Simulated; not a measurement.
**Run report: CH₃OZn, geometry relaxation**

CH₃OZn, multiplicity 2, computed with PBE0/def2-SVP, UKS.

Figures and captions count atoms from 1; the log counts them from 0 in places.

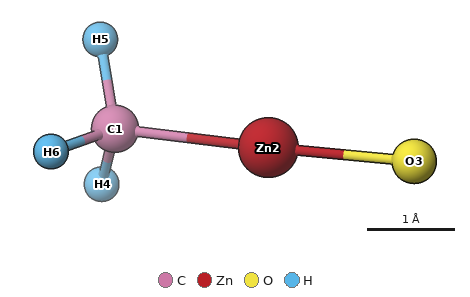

The starting structure (ball-and-stick view, seen at a tilt; atoms are numbered from 1 in the order of the input). Sticks mark near contacts.

The input:
```yaml
crystal:
  periodic: [false, false, false]
  atoms:
    - {symbol: C, position_ang: [-0.984000, 0.656300, -0.330100]}
    - {symbol: Zn, position_ang: [0.573500, -0.400800, 0.047300]}
    - {symbol: O, position_ang: [2.028700, -1.399800, 0.276400]}
    - {symbol: H, position_ang: [-1.755800, 0.047700, -0.805700]}
    - {symbol: H, position_ang: [-0.734800, 1.481900, -0.999900]}
    - {symbol: H, position_ang: [-1.397000, 1.075000, 0.590000]}
basis:
  gaussian:
    orbitals: def2-SVP
magnetization:
  spin_polarized: true
  initial_magnetization: 1
hamiltonian:
  xc: {name: PBE0}
relax: {}
```

Run as:
```bash
dft run in.yaml --threads 1 --pin off --max-ram 3480MiB --events-out events.jsonl --progress --plain --runs-dir runs
```

Output:
```
The last accepted step is kept in runs//last_step.txt (removed where the run ends without a failure and the disk answers)
Functional definition: PBE0
  name "PBE0"
  parameter a = 0.25
  parameter kappa = 0.804
  parameter beta = 0.06672455060314922
  exchange = (1 - a)*pbe_x(kappa = kappa, mu = beta*pi^2/3) + a*exact_x
  correlation = pbe_c(beta = beta)
778 factors; integrals over basis functions are off by at most 2.6e-4 eV
mean field evaluation 1: about -51517.6084 eV, gradient 5.8e1 eV
mean field evaluation 2: about -51474.3243 eV, gradient 1.1e2 eV
mean field evaluation 4: about -51530.1431 eV, gradient 1.2e1 eV
mean field evaluation 8: about -51530.9708 eV, gradient 4.4e-1 eV
mean field evaluation 16: about -51530.9741 eV, gradient 1.6e-3 eV
mean field evaluation 32: about -51530.9741 eV, gradient 1.3e-4 eV
mean field evaluation 64: about -51530.9741 eV, gradient 1.6e-1 eV
mean field -51530.97414172 eV, -1893.7283707593 hartree, gradient 8.9e-12 eV, S^2 0.753135; 4 other end points of the search recorded, 0 dependent functions left out
the calculation of the forces begins
reference -51530.97417643 eV, -1893.7283720352 hartree; 24, 23 occupied and 50, 51 virtual orbitals, 778 factors
relax step   1: F+E_penalty+E_count = -51530.97414172 eV  Δ(F+E_penalty+E_count) = +0.000e0 eV  max|allowed force component| = 5.953e-1 eV/Å  Δτ_max = 0.0000 Å  (306 SCF iters, accepted)
these checks for a lower state are left out or cut short: starts, cluster_reference, orbital_swaps, neighbouring_geometries, increment
778 factors; integrals over basis functions are off by at most 2.6e-4 eV
mean field evaluation 96: about -51530.9903 eV, gradient 4.0e-7 eV
mean field -51530.99027072 eV, -1893.7289634894 hartree, gradient 2.5e-10 eV, S^2 0.753209; 0 other end points of the search recorded, 0 dependent functions left out
the calculation of the forces begins
reference -51530.99030535 eV, -1893.7289647617 hartree; 24, 23 occupied and 50, 51 virtual orbitals, 778 factors
relax step   2: F+E_penalty+E_count = -51530.99027072 eV  Δ(F+E_penalty+E_count) = -1.613e-2 eV  max|allowed force component| = 3.062e-1 eV/Å  Δτ_max = 0.0257 Å  (218 SCF iters, accepted)
these checks for a lower state are left out or cut short: starts, cluster_reference, orbital_swaps, neighbouring_geometries, increment
778 factors; integrals over basis functions are off by at most 2.6e-4 eV
mean field evaluation 128: about -51530.9952 eV, gradient 1.5e-6 eV
mean field -51530.99518769 eV, -1893.7291441845 hartree, gradient 1.7e-10 eV, S^2 0.753311; 0 other end points of the search recorded, 0 dependent functions left out
the calculation of the forces begins
reference -51530.99522217 eV, -1893.7291454518 hartree; 24, 23 occupied and 50, 51 virtual orbitals, 778 factors
relax step   3: F+E_penalty+E_count = -51530.99518769 eV  Δ(F+E_penalty+E_count) = -4.917e-3 eV  max|allowed force component| = 1.532e-2 eV/Å  Δτ_max = 0.0305 Å  (236 SCF iters, accepted)
these checks for a lower state are left out or cut short: starts, cluster_reference, orbital_swaps, neighbouring_geometries, increment
778 factors; integrals over basis functions are off by at most 2.6e-4 eV
mean field -51530.99521247 eV, -1893.7291450950 hartree, gradient 1.4e-10 eV, S^2 0.753307; 0 other end points of the search recorded, 0 dependent functions left out
the calculation of the forces begins
reference -51530.99524695 eV, -1893.7291463624 hartree; 24, 23 occupied and 50, 51 virtual orbitals, 778 factors
relax step   4: F+E_penalty+E_count = -51530.99521247 eV  Δ(F+E_penalty+E_count) = -2.478e-5 eV  max|allowed force component| = 3.449e-3 eV/Å  Δτ_max = 0.0018 Å  (151 SCF iters, accepted)
778 factors; integrals over basis functions are off by at most 2.6e-4 eV
mean field evaluation 160: about -51530.9276 eV, gradient 1.8e-1 eV
mean field evaluation 192: about -51530.9950 eV, gradient 5.2e-3 eV
```

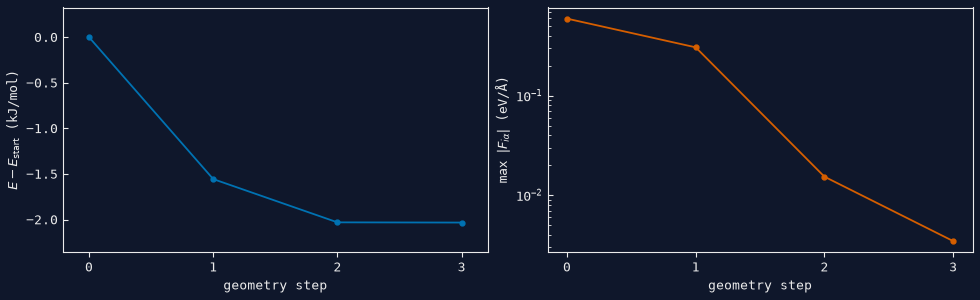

Progress of the relaxation, step by step (the first geometry is step 0 here and step 1 in the log).

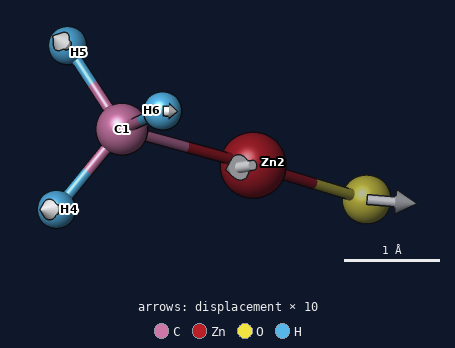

The starting structure with the displacements as white arrows, magnified 10 times (ball-and-stick view, seen at a tilt). The two geometries are laid on each other by the best rigid fit. Over 3 geometry steps the energy falls by 2.03 kJ/mol. Largest force component: 0.6 eV/Å at the start, 0.0034 eV/Å at the end. The largest move after the best rigid fit is that of O3, 0.055 Å. By element the largest moves are O 0.055 Å, Zn 0.047 Å, H 0.028 Å, C 0.007 Å. Distances before and after: Zn2–O3 1.780 → 1.815 Å, C1–H4 1.092 → 1.101 Å, C1–Zn2 1.920 → 1.929 Å. Among the angles that change: C1–Zn2–O3 176.0° → 180.0°. (Atoms are counted from 1 in the order of the input.)

```
mean field -51530.99521247 eV, -1893.7291450950 hartree, gradient 1.7e-10 eV, S^2 0.753307; 5 other end points of the search recorded, 0 dependent functions left out
the calculation of the forces begins
reference -51530.99524695 eV, -1893.7291463624 hartree; 24, 23 occupied and 50, 51 virtual orbitals, 778 factors
Total energy: -51530.99524695 eV, -1893.7291463624 hartree
Atom 0 at    -0.987936     0.657386    -0.335475 Å, force    -0.003449     0.000506    -0.000897 eV/Å
Atom 1 at     0.581645    -0.411195     0.002133 Å, force     0.002612    -0.002181    -0.000776 eV/Å
Atom 2 at     2.058984    -1.415966     0.319320 Å, force    -0.002002     0.001689     0.000384 eV/Å
Atom 3 at    -1.781193     0.057957    -0.808444 Å, force     0.002006     0.001611     0.001290 eV/Å
Atom 4 at    -0.752702     1.501021    -1.003016 Å, force    -0.000312    -0.001146     0.001537 eV/Å
Atom 5 at    -1.388198     1.071096     0.603481 Å, force     0.001144    -0.000479    -0.001537 eV/Å
Dipole moment:    -0.389526     0.265829    -0.082584 e Å
```

Trajectory as extended XYZ (Å, eV, eV/Å), 4 frames, from step=1 to step=4:
```
6
Properties=species:S:1:pos:R:3:forces:R:3 step=1 energy=-51530.97414
C    -0.9840    0.6563   -0.3301    0.1998  -0.1312   0.1112
Zn    0.5735   -0.4008    0.0473   -0.4664   0.3096  -0.1907
O     2.0287   -1.3998    0.2764    0.5953  -0.4032   0.1528
H    -1.7558    0.0477   -0.8057   -0.2328  -0.1608  -0.1321
H    -0.7348    1.4819   -0.9999    0.0565   0.2433  -0.1861
H    -1.3970    1.0750    0.5900   -0.1524   0.1422   0.2449
6
Properties=species:S:1:pos:R:3:forces:R:3 step=2 energy=-51530.99027
C    -0.9854    0.6572   -0.3308    0.0426  -0.0332   0.0413
Zn    0.5788   -0.4064    0.0269   -0.2568   0.1714  -0.0997
O     2.0445   -1.4091    0.2944    0.3062  -0.2063   0.0858
H    -1.7673    0.0498   -0.8070   -0.0651  -0.0339  -0.0391
H    -0.7411    1.4917   -1.0022    0.0061   0.0668  -0.0513
H    -1.3989    1.0772    0.5966   -0.0330   0.0352   0.0631
6
Properties=species:S:1:pos:R:3:forces:R:3 step=3 energy=-51530.99519
C    -0.9875    0.6575   -0.3351   -0.0153   0.0031  -0.0085
Zn    0.5823   -0.4117    0.0018    0.0053  -0.0018   0.0040
O     2.0600   -1.4169    0.3195   -0.0115   0.0077  -0.0026
H    -1.7812    0.0581   -0.8081    0.0095   0.0030   0.0024
H    -0.7533    1.5014   -1.0029    0.0025  -0.0072   0.0039
H    -1.3897    1.0719    0.6028    0.0095  -0.0049   0.0008
6
Properties=species:S:1:pos:R:3:forces:R:3 step=4 energy=-51530.99521
C    -0.9879    0.6574   -0.3355   -0.0034   0.0005  -0.0009
Zn    0.5816   -0.4112    0.0021    0.0026  -0.0022  -0.0008
O     2.0590   -1.4160    0.3193   -0.0020   0.0017   0.0004
H    -1.7812    0.0580   -0.8084    0.0020   0.0016   0.0013
H    -0.7527    1.5010   -1.0030   -0.0003  -0.0011   0.0015
H    -1.3882    1.0711    0.6035    0.0011  -0.0005  -0.0015
```

Summary:

| quantity | value |
| --- | --- |
| outcome | converged |
| total energy | −1893.729146 hartree |
| basis functions | 74 |
| largest force | 0.004 eV/Å |
| ⟨S²⟩ | 0.753 |
| SCF solution under orbital rotations | stable |
| dipole moment | 2.30 D |
| hardware | 1 thread of Arm Neoverse V2, 24 GiB of memory available, shared host |
| wall time | 3.1 min |
| peak memory | 0.27 GiB |
